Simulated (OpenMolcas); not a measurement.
Run report: AlCl₂F, single-point calculation

The run: single-point calculation of AlCl₂F. Method and program: MP2/pcseg-2, RHF (OpenMolcas 26.06).

The geometry comes from this level: PBE0-D4/def2-TZVP.

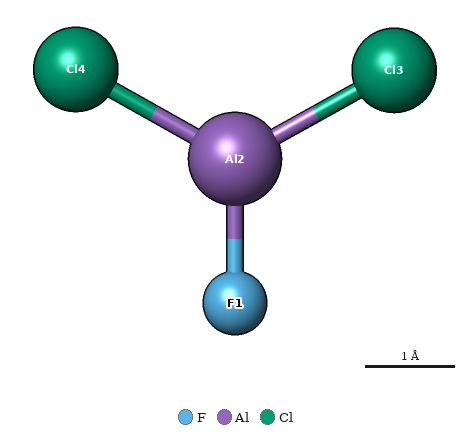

Figure 1. The input geometry (ball-and-stick view, seen on its broad side; atoms are numbered from 1 in the order of the input). Sticks mark near contacts. Bond lengths as drawn: Al–Cl 2.06 Å and Al–F 1.63 Å.

### Input file
```
* AlCl2F MP2

&GATEWAY
  BASLIB=$CurrDir
  COORD
  4
  angstrom
  F        0.087420       0.388220       1.682350
  Al       0.004800       0.021530       0.093600
  Cl       1.223040      -1.463690      -0.663450
  Cl      -1.315270       1.053930      -1.112510
  BASIS=pcseg-2
  GROUP=NoSym

&SEWARD

&SCF
  PRORBITALS=1 1

&MBPT2
  FROZEN=16
```

Launch command:
```bash
export MOLCAS_MEM=1860
pymolcas job.inp > job.log
```

### The program's output
```
--- Start Module: gateway ---

                                              &GATEWAY

                       available to each process: 1.9 GB of memory, 1 thread

 Basis Set     1 Label: F.PCSEG-2
 Basis set is read from library:.
 basistype.tbl is not found

 Basis Set     2 Label: AL.PCSEG-2
 Basis set is read from library:.
 basistype.tbl is not found

 Basis Set     3 Label: CL.PCSEG-2
 Basis set is read from library:.
 basistype.tbl is not found

++    Symmetry information:
      ---------------------

                    Character Table for C1

                             E
                    a        1  x, y, xy, Rz, z, xz, Ry, yz, Rx, I
--

++    Basis set information:
      ----------------------

      Basis set label: F.PCSEG-2.........

      Electronic valence basis set:
      ------------------
      Associated Effective Charge   9.000000 au
      Associated Actual Charge      9.000000 au
      Nuclear Model: Point charge

      Shell  nPrim  nBasis  Cartesian Spherical Contaminant
         s      11       4        X
         p       6       3        X
         d       2       2                 X
         f       1       1                 X

      Basis set label: AL.PCSEG-2.........

      Electronic valence basis set:
      ------------------
      Associated Effective Charge  13.000000 au
      Associated Actual Charge     13.000000 au
      Nuclear Model: Point charge

      Shell  nPrim  nBasis  Cartesian Spherical Contaminant
         s      15       5        X
         p      11       4        X
         d       2       2                 X
         f       1       1                 X

      Basis set label: CL.PCSEG-2.........

      Electronic valence basis set:
      ------------------
      Associated Effective Charge  17.000000 au
      Associated Actual Charge     17.000000 au
      Nuclear Model: Point charge

      Shell  nPrim  nBasis  Cartesian Spherical Contaminant
         s      15       5        X
         p      11       4        X
         d       2       2                 X
         f       1       1                 X
--

++    Molecular structure info:
      -------------------------

                    ************************************************
                    **** Cartesian Coordinates / bohr, angstrom ****
                    ************************************************

     Center  Label                x              y              z                     x              y              z
        1      F1               0.165200       0.733629       3.179181              0.087420       0.388220       1.682350
        2      AL2              0.009071       0.040686       0.176878              0.004800       0.021530       0.093600
        3      CL3              2.311211      -2.765973      -1.253739              1.223040      -1.463690      -0.663450
        4      CL4             -2.485500       1.991639      -2.102339             -1.315270       1.053930      -1.112510

                    ***************************************
                    *    InterNuclear Distances / bohr    *
                    ***************************************

               1 F1            2 AL2           3 CL3           4 CL4
    1 F1       0.000000
    2 AL2      3.085185        0.000000
    3 CL3      6.041801        3.901775        0.000000
    4 CL4      6.041792        3.901786        6.809070        0.000000

                    *******************************************
                    *    InterNuclear Distances / angstrom    *
                    *******************************************

               1 F1            2 AL2           3 CL3           4 CL4
    1 F1       0.000000
    2 AL2      1.632610        0.000000
    3 CL3      3.197183        2.064730        0.000000
    4 CL4      3.197179        2.064736        3.603205        0.000000
--

            Nuclear Potential Energy            244.29536169 au

--- Stop Module: gateway /rc=_RC_ALL_IS_WELL_ ---

--- Start Module: seward ---

                                              &SEWARD

                       available to each process: 1.9 GB of memory, 1 thread

               SEWARD will generate:
                  Multipole Moment integrals up to order  2
                  Kinetic Energy integrals
                  Nuclear Attraction integrals (point charge)
                  One-Electron Hamiltonian integrals
                  Velocity integrals
                  Orbital angular momentum around ( -0.0234  -0.1039  -0.4502 )
                  Velocity quadrupole around ( -0.0234  -0.1039  -0.4502 )
                  Two-Electron Repulsion integrals

                   Integrals are discarded if absolute value <: 1.00E-14
                   Integral cutoff threshold is set to       <: 1.00E-16

            Nuclear Potential Energy            244.29536169 au

      Basis set specifications :
      Symmetry species         a
      Basis functions          132

--- Stop Module: seward /rc=_RC_ALL_IS_WELL_ ---
--- Module seward spent 6 seconds ---

--- Start Module: scf ---

                                                &SCF

                       available to each process: 1.9 GB of memory, 1 thread

++    Input section:
      --------------

      Header of the integral files:

      Cartesian coordinates in angstrom:
      -----------------------------------------------------
      No.  Label        X            Y            Z
      -----------------------------------------------------
       1   F1         0.08742000   0.38822000   1.68235000
       2   AL2        0.00480000   0.02153000   0.09360000
       3   CL3        1.22304000  -1.46369000  -0.66345000
       4   CL4       -1.31527000   1.05393000  -1.11251000
      -----------------------------------------------------
      Nuclear repulsion energy =  244.29536169
--

++    Orbital specifications:
      -----------------------

      Symmetry species               1
                                     a
      Frozen orbitals                0
      Occupied orbitals             28
      Secondary orbitals           104
      Deleted orbitals               0
      Total number of orbitals     132
      Number of basis functions    132
--

      Molecular charge                           0.000

++    Optimization specifications:
      ----------------------------

      SCF Algorithm: Conventional
      Minimized density differences are used
      Number of density matrices in core                 5
      Maximum number of NDDO SCF iterations            400
      Maximum number of HF SCF iterations              400
      Threshold for SCF energy change             1.00E-09
      Threshold for density matrix                1.00E-04
      Threshold for Fock matrix                   1.50E-04
      Threshold for linear dependence             1.00E-09
      Threshold at which DIIS is turned on        1.50E-01
      Maximum depth in the DIIS procedure                5
      Maximum depth in the BFGS Hessian update          30
      Threshold at which QNR/C2DIIS is turned on  7.50E-02
      Threshold for Norm(delta) (QNR/C2DIIS)      1.00E-03
      All orbitals punched on: SCFORB
--

      Input vectors read from INPORB
      Orbital file label: *Guess orbitals

++ Convergence information
                                   SCF        iterations: Energy and convergence statistics

Iter     Tot. SCF        One-elec.       Two-elec.     Energy      Max Dij or  Max Fij      DNorm      TNorm      AccCon     Time
         Energy          Energy          Energy        Change      Delta Norm                                                in Sec.

 The total and one-electron energies are shifted by a value of      1000. a.u.

   1  -260.344941908 -1233.679492347   729.039188746   0.00E+00    2.23E-01*   2.81E-01*    1.01E+01   2.70E+02   None         1.
   2  -260.597309430 -1234.550019838   729.657348715  -2.52E-01*   1.01E-01*   7.18E-02*    1.57E+00   2.71E+02   EDIIS        1.
   3  -260.639570075 -1235.769825678   730.834893910  -4.23E-02*   2.50E-02*   3.50E-02*    4.71E-01   2.71E+02   c2DIIS       1.
   4  -260.661220715 -1235.076445022   730.119862615  -2.17E-02*   1.02E-02*   2.98E-03*    8.40E-02   2.71E+02   QNRc2DIIS    1.
   5  -260.661437184 -1235.154605529   730.197806652  -2.16E-04*   4.78E-03*   1.18E-03*    2.74E-02   2.71E+02   QNRc2DIIS    1.
   6  -260.661474148 -1235.131863768   730.175027927  -3.70E-05*   7.76E-04    2.73E-04*    7.32E-03   2.71E+02   QNRc2DIIS    1.
   7  -260.661475145 -1235.128272942   730.171436104  -9.97E-07*   2.90E-04    1.18E-04     1.55E-03   2.71E+02   QNRc2DIIS    1.
   8  -260.661475372 -1235.127288255   730.170451190  -2.27E-07*   7.04E-05    1.82E-05     2.91E-04   2.71E+02   QNRc2DIIS    1.
   9  -260.661475381 -1235.128767818   730.171930744  -8.40E-09*   1.91E-05    5.58E-06     6.71E-05   2.71E+02   QNRc2DIIS    1.
  10  -260.661475381 -1235.128525885   730.171688811  -6.13E-10    5.26E-06    1.33E-06     9.96E-05   2.71E+02   QNRc2DIIS    1.

       Convergence after  10 Iterations
--

 *****************************************************************************************************************************
 *                                             SCF/KS-DFT Program, Final results                                             *
 *                                                       Final Results                                                       *
 *****************************************************************************************************************************

::    Total SCF energy                              -1260.6614753813
      One-electron energy                           -2235.1285258854
      Two-electron energy                             730.1716888113
      Nuclear repulsion energy                        244.2953616928
      Kinetic energy (interpolated)                  1262.9602674049
      Virial theorem                                    0.9981798382
      Total spin, S(S+1)                                0.0000000000
      Total spin, S                                     0.0000000000
      Max non-diagonal density matrix element           0.0000052903
      Max non-diagonal Fock matrix element              0.0000004891

      All orbitals with orbital energies smaller than  E(LUMO)+0.5 are printed

++    Molecular orbitals:
      -------------------

      Title: SCF orbitals

      Molecular orbitals for symmetry species 1: a

          Orbital            1         2         3         4         5         6         7         8         9        10
          Energy         -104.7996 -104.7996  -58.5031  -26.2736  -10.5628  -10.5628   -8.0311   -8.0311   -8.0303   -8.0303
          Occ. No.          2.0000    2.0000    2.0000    2.0000    2.0000    2.0000    2.0000    2.0000    2.0000    2.0000

          Orbital           11        12        13        14        15        16        17        18        19        20
          Energy           -8.0302   -8.0302   -4.9625   -3.2816   -3.2792   -3.2790   -1.5701   -1.1123   -1.0995   -0.7093
          Occ. No.          2.0000    2.0000    2.0000    2.0000    2.0000    2.0000    2.0000    2.0000    2.0000    2.0000

          Orbital           21        22        23        24        25        26        27        28        29        30
          Energy           -0.6584   -0.6546   -0.5883   -0.5373   -0.5045   -0.5034   -0.4886   -0.4793    0.0610    0.0640
          Occ. No.          2.0000    2.0000    2.0000    2.0000    2.0000    2.0000    2.0000    2.0000    0.0000    0.0000

          Orbital           31        32        33        34        35        36        37        38        39        40
          Energy            0.1229    0.1268    0.1716    0.2449    0.2954    0.3058    0.3954    0.4116    0.4615    0.4688
          Occ. No.          0.0000    0.0000    0.0000    0.0000    0.0000    0.0000    0.0000    0.0000    0.0000    0.0000

          Orbital           41        42        43
          Energy            0.4949    0.5032    0.5129
          Occ. No.          0.0000    0.0000    0.0000

--

++    Molecular charges:
      ------------------

      Mulliken charges per centre and basis function type
      ---------------------------------------------------

                F1      AL2     CL3     CL4
      1s       3.9448  4.5017  5.9429  5.9429
      2px      1.9200  2.2555  3.8003  3.7806
      2pz      1.7753  2.2761  3.8821  3.8150
      2py      1.9129  2.2597  3.7463  3.8330
      3d2+     0.0001  0.0415  0.0041  0.0032
      3d1+     0.0022  0.0735  0.0033  0.0065
      3d0      0.0035  0.0767  0.0026  0.0025
      3d1-     0.0024  0.0748  0.0042  0.0048
      3d2-     0.0001  0.0398  0.0077  0.0049
      4f3+     0.0000  0.0035  0.0003  0.0001
      4f2+     0.0000  0.0049  0.0001  0.0002
      4f1+     0.0001  0.0112  0.0001  0.0002
      4f0      0.0002  0.0098  0.0002  0.0002
      4f1-     0.0001  0.0108  0.0002  0.0001
      4f2-     0.0000  0.0053  0.0003  0.0004
      4f3-     0.0000  0.0038  0.0002  0.0002
      Total    9.5618 11.6485 17.3949 17.3949

      N-E     -0.5618  1.3515 -0.3949 -0.3949

      Total electronic charge=   56.000000

      Total            charge=   -0.000000
--

++    Molecular properties:
      ---------------------

      Charge (e):
                      =   -0.0000
      Dipole Moment (debye):
      Origin of the operator (angstrom)=   -0.0124   -0.0550   -0.2382
                   X= -1.8405E-02               Y= -8.0084E-02               Z= -3.4451E-01           Total=  3.5418E-01
      Quadrupole Moment (debye*angstrom):
      Origin of the operator (angstrom)=   -0.0124   -0.0550   -0.2382
                  XX= -4.2358E+01              XY=  4.3184E+00              XZ= -1.2967E+00              YY= -4.2777E+01
                  YZ= -1.4601E+00              ZZ= -4.7727E+01
      In traceless form (debye*angstrom)
                  XX=  2.8939E+00              XY=  6.4775E+00              XZ= -1.9451E+00              YY=  2.2651E+00
                  YZ= -2.1902E+00              ZZ= -5.1590E+00
--

--- Stop Module: scf /rc=_RC_ALL_IS_WELL_ ---
--- Module scf spent 9 seconds ---

--- Start Module: mbpt2 ---

                                               &MBPT2

                       available to each process: 1.9 GB of memory, 1 thread

WARNING!
Default frozen orbitals as non valence orbitals is overwritten by user input.
Default values:  13

      Cartesian coordinates in angstrom:
      -----------------------------------------------------
      No.  Label        X            Y            Z
      -----------------------------------------------------
       1   F1         0.08742000   0.38822000   1.68235000
       2   AL2        0.00480000   0.02153000   0.09360000
       3   CL3        1.22304000  -1.46369000  -0.66345000
       4   CL4       -1.31527000   1.05393000  -1.11251000
      -----------------------------------------------------
      Nuclear repulsion energy =  244.29536169

      Contents of RUNFILE file:
      -------------------------

      Symmetry species                           1
                                                 a
      Number of basis functions                132
      Frozen occupied orbitals                  16
      Active occupied orbitals                  12
      Active external orbitals                 104
      Deleted external orbitals                  0

      Reference numbers of frozen occupied orbitals according to the original input sequence
      symmetry species 1                        1  2  3  4  5  6  7  8  9 10 11 12 13 14 15 16

      Energies of the active occupied orbitals

      symmetry species 1                    -1.570092     -1.112318     -1.099513     -0.709333     -0.658372
                                            -0.654631     -0.588258     -0.537347     -0.504489     -0.503409
                                            -0.488562     -0.479320

      Energies of the active external orbitals

      symmetry species 1                     0.061021      0.064028      0.122855      0.126830      0.171632
                                             0.244948      0.295411      0.305792      0.395356      0.411606
                                             0.461546      0.468838      0.494926      0.503233      0.512895
                                             0.577999      0.670522      0.678866      0.685955      0.712670
                                             0.715334      0.775535      0.791704      0.797259      0.803086
                                             0.809646      0.834936      0.876921      0.916544      0.970076
                                             1.002125      1.009898      1.015804      1.119364      1.134178
                                             1.174481      1.331059      1.368330      1.618336      1.637306
                                             1.713038      1.738063      1.786615      1.839759      2.012195
                                             2.200621      2.236828      2.412585      2.426538      2.426768
                                             2.427929      2.428478      2.432269      2.447628      2.455592
                                             2.495627      2.507679      2.533811      2.538353      2.553368
                                             2.578546      2.618572      2.623080      2.644860      2.685930
                                             2.706786      2.770147      2.912856      2.942078      2.977903
                                             3.235234      3.260121      3.279114      3.392671      3.433666
                                             3.515808      3.672499      3.954774      3.961015      3.962059
                                             3.964927      3.979144      4.120976      4.127923      4.148533
                                             4.169469      4.445608      4.539492      4.793437      4.794932
                                             4.857896      4.867358      4.945741      4.998393      5.123162
                                             5.411692      8.127290      8.130409      8.410691      8.442895
                                             8.618284     10.477562     32.874636     32.977147

      ********************************************************************************************************
      *                                               Results                                                *
      ********************************************************************************************************

 Conventional algorithm used...

       SCF energy                           =    -1260.6614753813 a.u.
       Second-order correlation energy      =       -0.6606119431 a.u.

       Total energy                         =    -1261.3220873244 a.u.
       Reference weight ( Cref**2 )         =        0.83581

::    Total MBPT2 energy                            -1261.3220873244

       Zeroth-order energy (E0)             =     -530.4897865700 a.u.

       Shanks-type energy S1(E)             =    -1261.3226855444 a.u.

       Data processing and timing information:

       Section                                              time(sec)
                                                          CPU  Elapsed

      Input data processing                              0.03      0.03
      Transformation of integrals                        0.85      0.96
      MBPT2 calculations (BJAI)                          0.00      0.00
      Total MBPT2 calculations                           0.88      0.99

--- Stop Module: mbpt2 /rc=_RC_ALL_IS_WELL_ ---
--- Module mbpt2 spent 1 second ---

.##################.
.# Happy landing! #.
.##################.

    Timing: Wall=17.11 User=14.34 System=2.76
```

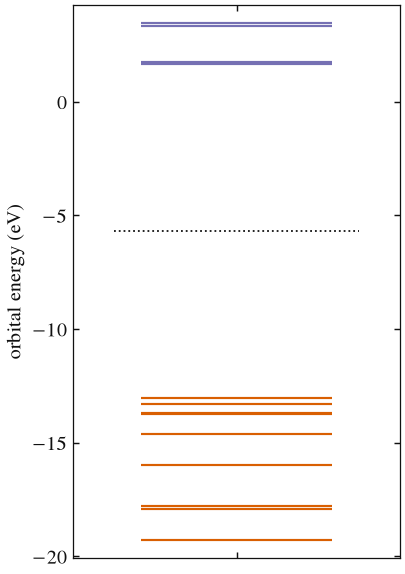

Figure 2. Orbital energies near the frontier (SCF reference); the dotted line parts filled from empty levels, and levels within 0.02 eV of each other stand side by side. Highest filled −13.04 eV, lowest empty 1.66 eV, 14.70 eV apart.

### Results in brief

- outcome: converged
- total energy: −1261.322087 hartree
- SCF energy: −1260.661475 hartree
- MP2 energy: −1261.322087 hartree
- correlation energy: −0.660612 hartree
- basis functions: 132
- HOMO of the SCF reference: −13.04 eV
- LUMO of the SCF reference: 1.66 eV
- hardware: 1 thread of Arm Neoverse V2, 24 GiB of memory available, shared host
- wall time: 17 s
- peak memory: 0.94 GiB
